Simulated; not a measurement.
# Layer-resolved density of states of Pt(511)

The density of states of Pt(511), projected onto the atoms of each layer (PBE, 22 × 8 k-points in the plane). Symbols along the top name the layers, the dashed line is the Fermi level. The brightest or darkest 1 % of values share one colour.

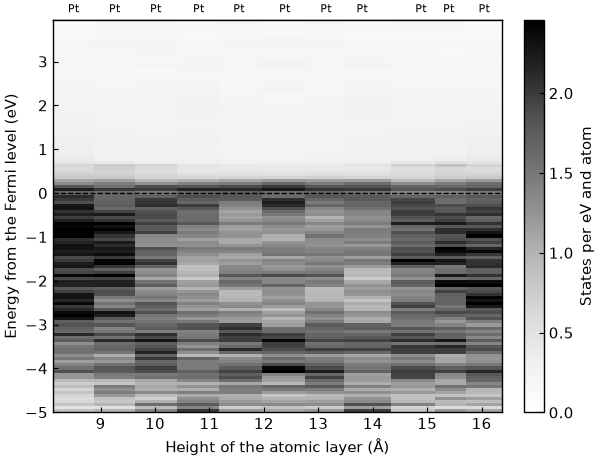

Within 1 eV of the Fermi level the lowest layer holds 1.57 states per eV and atom, the topmost 1.39 and the middle one 1.18. Near the lower face the layers keep the bulk's spacing, near the upper one they are relaxed. Spin–orbit coupling is left out.

Values given without a source come from calculations.

Run time: 5.4 min on 4 threads of Arm Neoverse V1, shared host (SCF and DOS, PBE, Pt, 11 atoms, k-mesh 22×8×1, cutoff 420 eV).
